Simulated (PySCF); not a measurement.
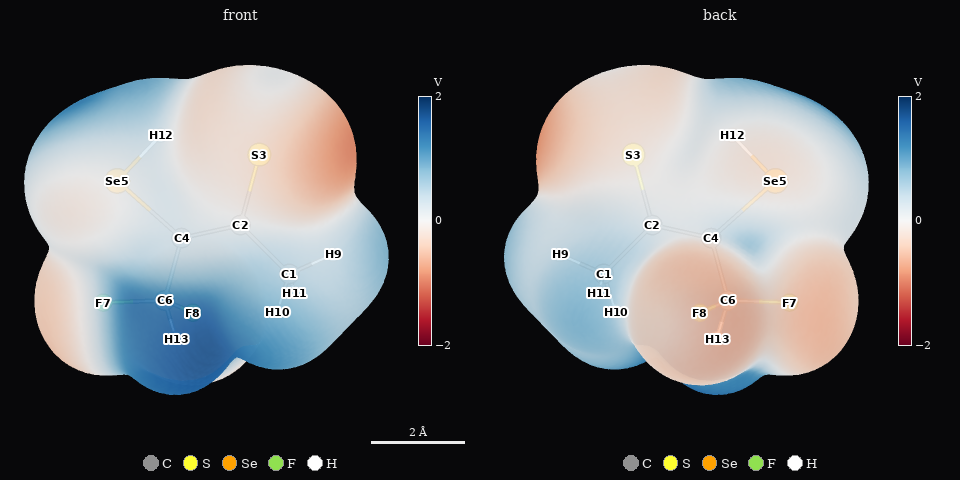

C$_{4}$H$_{5}$F$_{2}$SSe (SMILES CC(=S)[C]([SeH])C(F)F) (doublet). The molecular electrostatic potential painted on the density surface at 0.002 e/bohr³, seen from the front and from behind; the colour scale runs from red (negative) to blue (positive).

Geometry: GFN2-xTB.

These are results of UKS B3LYP, def2-TZVP-core on Se, pcH-1 on C F H S, non-relativistic, mean-field spin-orbit, GIAO in PySCF, not measurements.

```xyz
13

C    -1.2639   -1.0248    0.5056
C    -0.6592    0.3427    0.5858
S    -1.4039    1.4938    1.5709
C     0.4789    0.6418   -0.1380
Se    1.3270    2.3028   -0.1049
C     1.1472   -0.3800   -1.0087
F     2.1615    0.2016   -1.6934
F     1.7098   -1.3784   -0.2793
H    -2.1045   -1.0948    1.1906
H    -1.6208   -1.2253   -0.5054
H    -0.5309   -1.7875    0.7648
H     0.2830    2.7617    0.8346
H     0.4712   -0.8531   -1.7404
```

### Describe the electrostatic potential map.

The most negative region (about −0.9 V, or −21 kcal/mol for a unit charge) lies over S3, the most positive (about +1.7 V, or +39 kcal/mol for a unit charge) over H13.

Time and hardware: the PySCF run behind this (13 atoms in its input) took 4.1 min of wall time on one thread of Arm Neoverse V1, with a peak memory of 1.4 GiB. The host was shared, so the time is rough.
